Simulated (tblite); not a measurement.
## Run report: SnH3ClO, geometry relaxation

The run: geometry relaxation of SnH3ClO, SMILES [OH][SnH2][Cl]. Method and program: GFN1-xTB, R-SCC, ALPB solvent cs2 (tblite 0.8.0).

The geometry comes from this level: PBE0-D4/def2-TZVP.

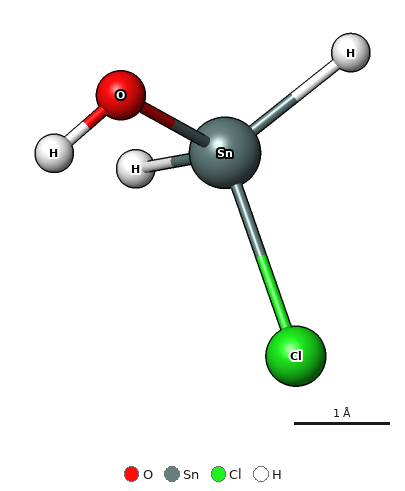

**Figure 1.** The structure as given in the input (ball-and-stick view, seen at a tilt). Sticks mark near contacts. Bond lengths as drawn: Cl–Sn 2.33 Å, H–O 0.96 Å, H–Sn 1.69 to 1.70 Å and O–Sn 1.95 Å.

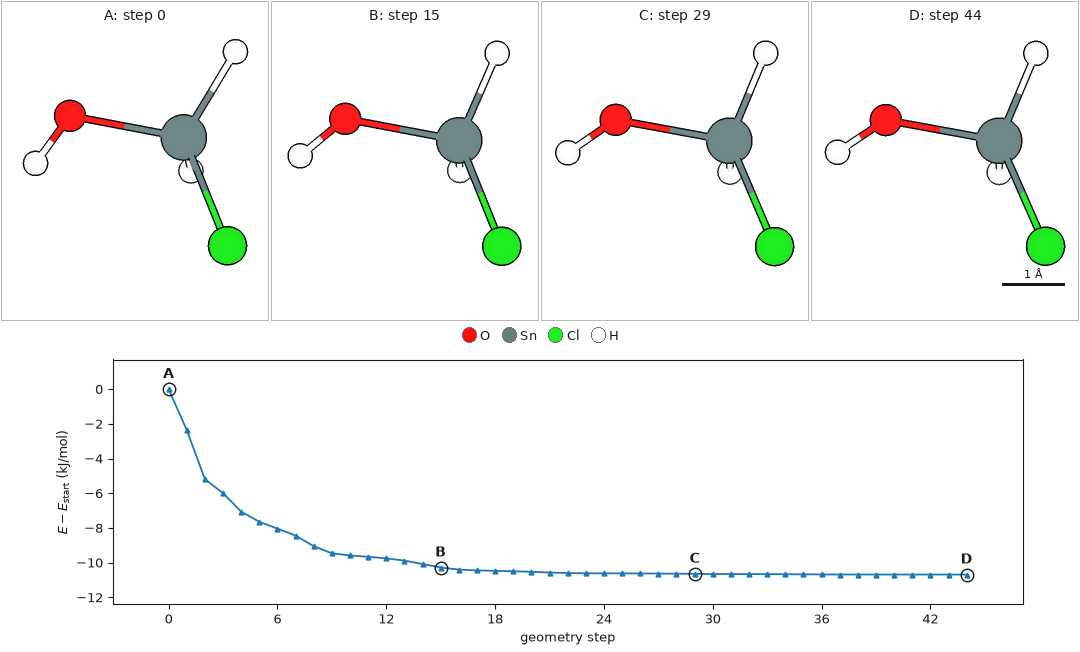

**Figure 2.** Frames of the relaxation (ball-and-stick view, seen at a tilt) above the curves, on which the letters mark them (steps are counted from 0).

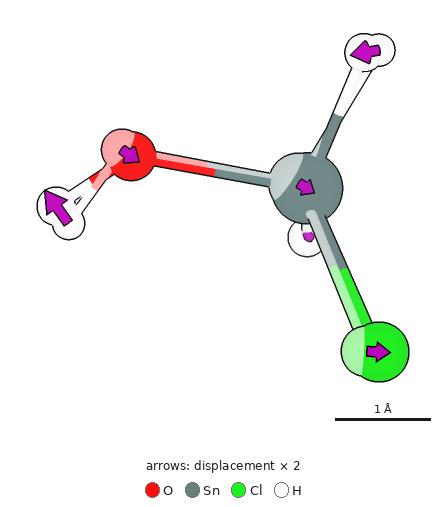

**Figure 3.** Start (faint) and end (solid) with the displacements as pink arrows, magnified 2 times (ball-and-stick view, seen at a tilt). The two geometries are laid on each other by the best rigid fit. The energy falls by 10.7 kJ/mol in 44 geometry steps. The largest force component goes from 0.79 to 0.0013 eV/Å. H4 moves most after the best rigid fit: 0.22 Å. Largest moves by element: H 0.22 Å, Cl 0.13 Å, O 0.12 Å, Sn 0.11 Å. Among the contacts that change: Sn2–H6 1.693 → 1.631 Å, Sn2–H5 1.702 → 1.640 Å, O1–Sn2 1.952 → 1.937 Å, Sn2–Cl3 2.330 → 2.316 Å. Among the angles that change: Sn2–O1–H4 113.6° → 134.0°, O1–Sn2–H6 105.2° → 97.1°, H5–Sn2–H6 118.5° → 125.1°. (Atoms are counted from 1 in the order of the input.)

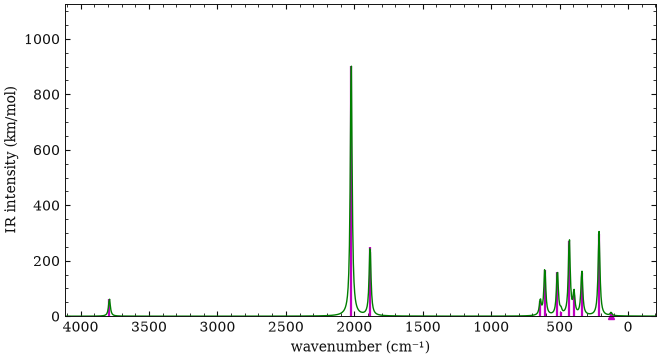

**Figure 4.** Harmonic infrared spectrum, unscaled: sticks (degenerate modes added up, dark ones marked on the axis) with a Lorentzian envelope of 16 cm⁻¹ full width, scaled to the tallest stick. 12 modes from 124 to 3789 cm⁻¹, none imaginary. The strongest line is at 2023 cm⁻¹ (901 km/mol). All modes, in cm⁻¹ (km/mol): 124 (10.8), 212 (296), 338 (156), 395 (77), 430 (273), 490 (14.9), 517 (160), 608 (168), 641 (53), 1885 (248), 2023 (901), 3789 (61).

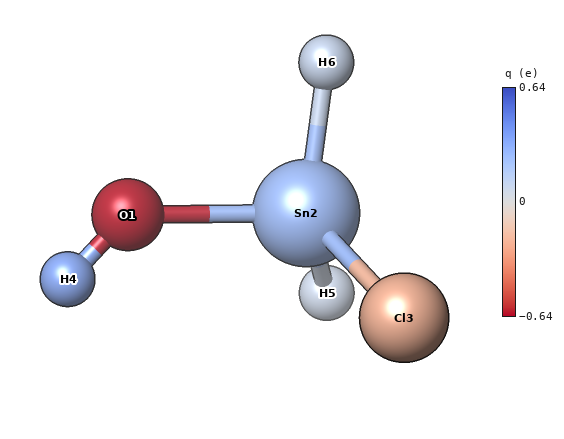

**Figure 5.** Mulliken charges, as the colour of each atom (ball-and-stick view, seen at a tilt; atoms are numbered from 1 in the order of the input). By element: O −0.61, Sn +0.27, Cl −0.21 and H +0.09 to +0.35 e.

The input and output of the run follow.

### The input (calc.py)
```python
# GFN1-xTB harmonic vibrations with ASE
import json
import numpy as np
from ase import Atoms
from tblite.ase import TBLite
from ase.units import kcal, mol as mol_
from ase.units import Debye
from ase.optimize import LBFGS
from ase.vibrations import Infrared
from ase.thermochemistry import IdealGasThermo

atoms = Atoms(
    symbols=["O", "Sn", "Cl", "H", "H", "H"],
    positions=[
        [-1.416300, -0.543200, -0.285000],
        [0.233200, 0.397600, 0.167300],
        [1.828000, -1.233600, 0.640800],
        [-1.308200, -1.198200, -0.978800],
        [0.825300, 1.259600, -1.174900],
        [-0.120000, 1.253900, 1.584400],
    ],
)
start = atoms.get_positions()

atoms.calc = TBLite(
    method="GFN1-xTB",
    accuracy=0.01,
    solvation=("alpb", "cs2"),
    verbosity=0,
)
opt = LBFGS(atoms, trajectory="opt.traj", logfile="-")
done = opt.run(fmax=0.005, steps=300)
print("converged:", done, "after", opt.nsteps, "steps")
print("Final positions (angstrom):")
for a in atoms:
    print(f"{a.symbol:<2} {a.x:12.6f} {a.y:12.6f} {a.z:12.6f}")
print(f"Potential energy: {atoms.get_potential_energy() / (kcal / mol_):.6f} kcal/mol")
print(f"Dipole: {np.linalg.norm(atoms.get_dipole_moment()) / Debye:.4f} D")
for a, q in zip(atoms, atoms.get_charges()):
    print(f"{a.symbol}{a.index + 1} {q:+.4f}")
vib = Infrared(atoms, delta=0.01, nfree=4)
vib.run()
vib.summary()
nvib = 3 * len(atoms) - 6
keep = np.sort(np.argsort(np.abs(vib.get_energies()))[-nvib:])  # drop translations and rotations, keep imaginary modes
hnu = vib.get_energies()[keep]
thermo = IdealGasThermo(vib_energies=hnu, potentialenergy=atoms.get_potential_energy(), atoms=atoms, geometry="nonlinear",
                        symmetrynumber=1, spin=0.0, ignore_imag_modes=True)
G = thermo.get_gibbs_energy(temperature=298.15, pressure=100000.0)
H, S = thermo.get_enthalpy(298.15, verbose=False), thermo.get_entropy(298.15, 100000.0, verbose=False)
json.dump(dict(energy=atoms.get_potential_energy(), forces=atoms.get_forces().tolist(), dipole=atoms.get_dipole_moment().tolist(), charges=atoms.get_charges().tolist(),
               symbols=atoms.get_chemical_symbols(), start=start.tolist(), final=atoms.positions.tolist(), success=bool(done), hnu=[[e.real, e.imag] for e in hnu], G=G, H=H, S=S, zpe=thermo.get_ZPE_correction(), intensities=vib.intensities[keep].tolist()), open("results.json", "w"))
```

Command:
```bash
python calc.py
```

### Output
```
Step     Time          Energy          fmax
LBFGS:    0 17:23:45     -356.021709        0.970468
LBFGS:    1 17:23:45     -356.046129        0.586710
LBFGS:    2 17:23:45     -356.075499        0.615902
LBFGS:    3 17:23:45     -356.083821        0.497763
LBFGS:    4 17:23:45     -356.094870        0.297283
LBFGS:    5 17:23:45     -356.100907        0.260553
LBFGS:    6 17:23:45     -356.104997        0.222734
LBFGS:    7 17:23:45     -356.109139        0.250108
LBFGS:    8 17:23:45     -356.115476        0.262063
LBFGS:    9 17:23:45     -356.119723        0.149769
LBFGS:   10 17:23:45     -356.121016        0.109681
LBFGS:   11 17:23:45     -356.121839        0.093905
LBFGS:   12 17:23:45     -356.122779        0.146956
LBFGS:   13 17:23:45     -356.124080        0.175024
LBFGS:   14 17:23:45     -356.126150        0.227908
LBFGS:   15 17:23:45     -356.128233        0.202393
LBFGS:   16 17:23:45     -356.129430        0.120240
LBFGS:   17 17:23:45     -356.129948        0.060483
LBFGS:   18 17:23:45     -356.130200        0.062028
LBFGS:   19 17:23:45     -356.130439        0.064854
LBFGS:   20 17:23:45     -356.130789        0.105196
LBFGS:   21 17:23:45     -356.131201        0.052569
LBFGS:   22 17:23:45     -356.131531        0.058348
LBFGS:   23 17:23:45     -356.131674        0.025442
LBFGS:   24 17:23:45     -356.131706        0.015125
LBFGS:   25 17:23:45     -356.131718        0.016794
LBFGS:   26 17:23:45     -356.131760        0.019329
LBFGS:   27 17:23:45     -356.131815        0.033379
LBFGS:   28 17:23:45     -356.131912        0.048793
LBFGS:   29 17:23:45     -356.132020        0.047770
LBFGS:   30 17:23:45     -356.132096        0.028159
LBFGS:   31 17:23:45     -356.132126        0.013405
LBFGS:   32 17:23:45     -356.132145        0.017388
LBFGS:   33 17:23:45     -356.132173        0.022221
LBFGS:   34 17:23:45     -356.132223        0.030085
LBFGS:   35 17:23:45     -356.132296        0.036157
LBFGS:   36 17:23:45     -356.132362        0.034611
LBFGS:   37 17:23:45     -356.132393        0.014743
LBFGS:   38 17:23:45     -356.132401        0.006664
LBFGS:   39 17:23:45     -356.132403        0.005200
LBFGS:   40 17:23:45     -356.132407        0.008033
LBFGS:   41 17:23:45     -356.132413        0.013434
LBFGS:   42 17:23:45     -356.132421        0.011898
LBFGS:   43 17:23:45     -356.132426        0.007887
LBFGS:   44 17:23:45     -356.132427        0.001459
converged: True after 44 steps
Final positions (angstrom):
O     -1.295909    -0.511957    -0.297372
Sn     0.336092     0.420242     0.170928
Cl     1.930181    -1.173909     0.700427
H     -1.525069    -1.145654    -0.966603
H      0.818973     1.213243    -1.181000
H     -0.222269     1.134136     1.527421
Potential energy: -8212.608940 kcal/mol
Dipole: 3.3204 D
O1 -0.6134
Sn2 +0.2740
Cl3 -0.2061
H4 +0.3471
H5 +0.0943
H6 +0.1040
-------------------------------------
 Mode    Frequency        Intensity
  #    meV     cm^-1   (D/Å)^2 amu^-1
-------------------------------------
  0    3.1i     24.9i     0.0298
  1    1.3i     10.5i     0.0679
  2    0.0i      0.0i     0.0000
  3    0.0i      0.0i     0.0000
  4    0.0       0.0      0.0000
  5    1.9      15.0      0.1243
  6   15.4     124.3      0.2546
  7   26.3     212.2      7.0159
  8   41.9     337.9      3.7026
  9   49.0     395.2      1.8271
 10   53.3     429.7      6.4568
 11   60.8     490.2      0.3533
 12   64.1     516.6      3.7805
 13   75.4     608.3      3.9683
 14   79.5     641.5      1.2561
 15  233.7    1885.1      5.8672
 16  250.8    2022.8     21.3302
 17  469.8    3789.0      1.4431
-------------------------------------
Zero-point energy: 0.711 eV
Static dipole moment: 3.320 D
Maximum force on atom in `equilibrium`: 0.0015 eV/Å

Enthalpy components at T = 298.15 K:
===============================
Enthalpy components at T = 298.15 K:
===============================
E_pot               -356.132 eV
E_ZPE                  0.710 eV
Cv_trans (0->T)        0.039 eV
Cv_rot (0->T)          0.039 eV
Cv_vib (0->T)          0.080 eV
-------------------------------
U                   -355.265 eV
===============================
(C_v -> C_p)           0.026 eV
-------------------------------
H                   -355.240 eV
===============================

Entropy components at T = 298.15 K and P = 100000.0 Pa:
=================================================
{"":15s}{"S":13s}     {"T*S:13s}
S_trans (1 bar)    0.0017945 eV/K        0.535 eV
S_rot              0.0011306 eV/K        0.337 eV
S_elec             0.0000000 eV/K        0.000 eV
S_vib              0.0004442 eV/K        0.132 eV
S (1 bar -> P)    -0.0000000 eV/K       -0.000 eV
-------------------------------------------------
S                  0.0033692 eV/K        1.005 eV
=================================================

Free energy components at T = 298.15 K and P = 100000.0 Pa:
=======================
    H       -355.240 eV
 -T*S         -1.005 eV
-----------------------
    G       -356.244 eV
=======================
```

### Trajectory as extended XYZ (Å, eV, eV/Å), 17 of the 45 frames kept, from step=0 to step=44
```
6
Properties=species:S:1:pos:R:3:forces:R:3 step=0 energy=-356.02171
O    -1.4163   -0.5432   -0.2850    0.1917  -0.2713  -0.3793
Sn    0.2332    0.3976    0.1673    0.5306   0.7877   0.1996
Cl    1.8280   -1.2336    0.6408   -0.1076   0.0489  -0.0133
H    -1.3082   -1.1982   -0.9788   -0.2644   0.2160   0.2972
H     0.8253    1.2596   -1.1749   -0.3283  -0.3721   0.4144
H    -0.1200    1.2539    1.5844   -0.0220  -0.4093  -0.5186
6
Properties=species:S:1:pos:R:3:forces:R:3 step=3 energy=-356.08382
O    -1.3916   -0.5379   -0.2920    0.4404   0.2302   0.0282
Sn    0.2641    0.4388    0.1778   -0.0161  -0.2790  -0.0386
Cl    1.8185   -1.2274    0.6397   -0.0623   0.0804   0.0033
H    -1.3267   -1.1992   -0.9744   -0.1568  -0.0068   0.0361
H     0.8023    1.2353   -1.1494   -0.0585   0.0071  -0.0941
H    -0.1247    1.2266    1.5520   -0.1467  -0.0320   0.0651
6
Properties=species:S:1:pos:R:3:forces:R:3 step=6 energy=-356.10500
O    -1.3349   -0.5162   -0.2982   -0.0672  -0.0678  -0.0911
Sn    0.2817    0.4338    0.1806    0.1244   0.1083   0.0298
Cl    1.8117   -1.2196    0.6414    0.1665  -0.1295   0.0714
H    -1.3555   -1.1965   -0.9637   -0.1194   0.0310   0.0578
H     0.7850    1.2258   -1.1507    0.0185   0.0734  -0.1430
H    -0.1459    1.2089    1.5444   -0.1228  -0.0154   0.0751
6
Properties=species:S:1:pos:R:3:forces:R:3 step=8 energy=-356.11548
O    -1.3033   -0.5051   -0.3088   -0.1741   0.0432   0.0688
Sn    0.3040    0.4362    0.1843    0.1459   0.2176   0.0069
Cl    1.8259   -1.2284    0.6506    0.1475  -0.0780   0.0624
H    -1.3874   -1.1938   -0.9530   -0.0997  -0.1285  -0.1043
H     0.7771    1.2299   -1.1702    0.0212   0.0134   0.0113
H    -0.1744    1.1974    1.5508   -0.0407  -0.0677  -0.0450
6
Properties=species:S:1:pos:R:3:forces:R:3 step=11 energy=-356.12184
O    -1.2918   -0.4975   -0.3154   -0.0244   0.0303   0.0276
Sn    0.3279    0.4484    0.1864   -0.0265  -0.0797  -0.0420
Cl    1.8462   -1.2373    0.6617    0.0354   0.0710   0.0204
H    -1.4180   -1.1956   -0.9473   -0.0438   0.0057   0.0083
H     0.7746    1.2344   -1.1829    0.0557   0.0200   0.0326
H    -0.1971    1.1837    1.5513    0.0036  -0.0472  -0.0467
6
Properties=species:S:1:pos:R:3:forces:R:3 step=14 energy=-356.12615
O    -1.3124   -0.4936   -0.3100    0.0718  -0.1126  -0.1273
Sn    0.3291    0.4387    0.1748   -0.0701  -0.1214  -0.0105
Cl    1.8689   -1.2232    0.6726   -0.0095   0.0719  -0.0091
H    -1.4382   -1.1954   -0.9450   -0.0192   0.1702   0.1504
H     0.7943    1.2431   -1.1757    0.0382   0.0011  -0.0132
H    -0.1997    1.1665    1.5372   -0.0112  -0.0092   0.0097
6
Properties=species:S:1:pos:R:3:forces:R:3 step=16 energy=-356.12943
O    -1.3110   -0.4861   -0.3123    0.0374  -0.0839  -0.0775
Sn    0.3359    0.4253    0.1647   -0.0388   0.0199   0.0186
Cl    1.8934   -1.2068    0.6853    0.0056   0.0210  -0.0171
H    -1.4725   -1.1886   -0.9339   -0.0276   0.0736   0.0528
H     0.8099    1.2498   -1.1734    0.0198  -0.0382   0.0022
H    -0.2137    1.1425    1.5233    0.0036   0.0076   0.0211
6
Properties=species:S:1:pos:R:3:forces:R:3 step=19 energy=-356.13044
O    -1.2955   -0.4844   -0.3189   -0.0082  -0.0010   0.0151
Sn    0.3413    0.4272    0.1659   -0.0051   0.0184   0.0103
Cl    1.9013   -1.2023    0.6882    0.0095   0.0215  -0.0131
H    -1.4926   -1.1843   -0.9281   -0.0341  -0.0323  -0.0447
H     0.8114    1.2462   -1.1756    0.0279  -0.0246   0.0051
H    -0.2239    1.1337    1.5223    0.0101   0.0181   0.0273
6
Properties=species:S:1:pos:R:3:forces:R:3 step=22 energy=-356.13153
O    -1.2931   -0.4910   -0.3232   -0.0008   0.0370   0.0449
Sn    0.3365    0.4298    0.1672    0.0251  -0.0404  -0.0040
Cl    1.9135   -1.1877    0.6869   -0.0094   0.0229  -0.0053
H    -1.5174   -1.1831   -0.9317   -0.0090  -0.0318  -0.0481
H     0.8276    1.2369   -1.1726    0.0012  -0.0034  -0.0047
H    -0.2251    1.1311    1.5272   -0.0071   0.0157   0.0171
6
Properties=species:S:1:pos:R:3:forces:R:3 step=25 energy=-356.13172
O    -1.2981   -0.4924   -0.3206   -0.0015  -0.0059   0.0033
Sn    0.3345    0.4277    0.1671    0.0011  -0.0013   0.0059
Cl    1.9120   -1.1862    0.6854    0.0084  -0.0011   0.0019
H    -1.5136   -1.1839   -0.9352    0.0025   0.0159  -0.0046
H     0.8291    1.2363   -1.1716   -0.0070  -0.0089  -0.0014
H    -0.2219    1.1346    1.5287   -0.0035   0.0012  -0.0050
6
Properties=species:S:1:pos:R:3:forces:R:3 step=28 energy=-356.13191
O    -1.2983   -0.4942   -0.3162    0.0109  -0.0058   0.0060
Sn    0.3372    0.4243    0.1704   -0.0391   0.0236  -0.0171
Cl    1.9173   -1.1840    0.6862    0.0232  -0.0205   0.0120
H    -1.5150   -1.1758   -0.9413    0.0021   0.0147  -0.0014
H     0.8258    1.2298   -1.1726   -0.0022  -0.0075   0.0037
H    -0.2251    1.1361    1.5273    0.0051  -0.0046  -0.0031
6
Properties=species:S:1:pos:R:3:forces:R:3 step=30 energy=-356.13210
O    -1.2986   -0.4980   -0.3108    0.0088  -0.0034   0.0121
Sn    0.3367    0.4213    0.1732   -0.0173   0.0122  -0.0186
Cl    1.9270   -1.1800    0.6877    0.0014  -0.0069   0.0124
H    -1.5198   -1.1650   -0.9495   -0.0002   0.0037  -0.0061
H     0.8247    1.2204   -1.1730    0.0002   0.0023  -0.0043
H    -0.2281    1.1374    1.5262    0.0070  -0.0081   0.0045
6
Properties=species:S:1:pos:R:3:forces:R:3 step=33 energy=-356.13217
O    -1.2992   -0.4998   -0.3081   -0.0033  -0.0132   0.0007
Sn    0.3346    0.4218    0.1720    0.0178  -0.0034   0.0063
Cl    1.9273   -1.1801    0.6889   -0.0177   0.0127   0.0046
H    -1.5184   -1.1627   -0.9520   -0.0022   0.0063  -0.0016
H     0.8244    1.2194   -1.1737    0.0003   0.0056  -0.0119
H    -0.2266    1.1376    1.5268    0.0051  -0.0079   0.0019
6
Properties=species:S:1:pos:R:3:forces:R:3 step=36 energy=-356.13236
O    -1.2979   -0.5075   -0.2987   -0.0093  -0.0232  -0.0239
Sn    0.3347    0.4225    0.1700    0.0156  -0.0071   0.0149
Cl    1.9266   -1.1769    0.6957   -0.0077   0.0094  -0.0006
H    -1.5192   -1.1519   -0.9611    0.0000   0.0172   0.0153
H     0.8218    1.2160   -1.1799   -0.0026   0.0019  -0.0028
H    -0.2240    1.1339    1.5279    0.0039   0.0018  -0.0029
6
Properties=species:S:1:pos:R:3:forces:R:3 step=38 energy=-356.13240
O    -1.2967   -0.5098   -0.2972    0.0004  -0.0036  -0.0056
Sn    0.3359    0.4216    0.1709   -0.0009  -0.0018  -0.0010
Cl    1.9290   -1.1743    0.6973    0.0021  -0.0016   0.0035
H    -1.5227   -1.1475   -0.9638   -0.0020   0.0018   0.0009
H     0.8215    1.2132   -1.1812   -0.0037   0.0017   0.0028
H    -0.2250    1.1328    1.5277    0.0042   0.0036  -0.0005
6
Properties=species:S:1:pos:R:3:forces:R:3 step=41 energy=-356.13241
O    -1.2963   -0.5110   -0.2970    0.0030   0.0074   0.0070
Sn    0.3360    0.4208    0.1713    0.0000  -0.0013   0.0001
Cl    1.9307   -1.1735    0.6984   -0.0003  -0.0007   0.0032
H    -1.5245   -1.1456   -0.9654   -0.0040  -0.0089  -0.0092
H     0.8207    1.2120   -1.1810   -0.0022   0.0028   0.0000
H    -0.2245    1.1335    1.5276    0.0035   0.0007  -0.0010
6
Properties=species:S:1:pos:R:3:forces:R:3 step=44 energy=-356.13243
O    -1.2959   -0.5120   -0.2974   -0.0003   0.0013   0.0005
Sn    0.3361    0.4202    0.1709    0.0004   0.0000   0.0012
Cl    1.9302   -1.1739    0.7004   -0.0004   0.0005   0.0003
H    -1.5251   -1.1457   -0.9666   -0.0001  -0.0011  -0.0008
H     0.8190    1.2132   -1.1810    0.0001  -0.0002  -0.0008
H    -0.2223    1.1341    1.5274    0.0003  -0.0005  -0.0004
```

### Results in brief

```csv
quantity,value
outcome,converged
total energy,−13.087625 hartree
largest force,0.001 eV/Å
zero-point energy,0.026091 hartree
dipole moment,3.32 D
"wavenumbers, lowest and highest",124 and 3789 cm⁻¹
hardware,"1 thread of Arm Neoverse N1, 16 GiB of memory available, shared host"
wall time,2.1 s
peak memory,0.12 GiB
```
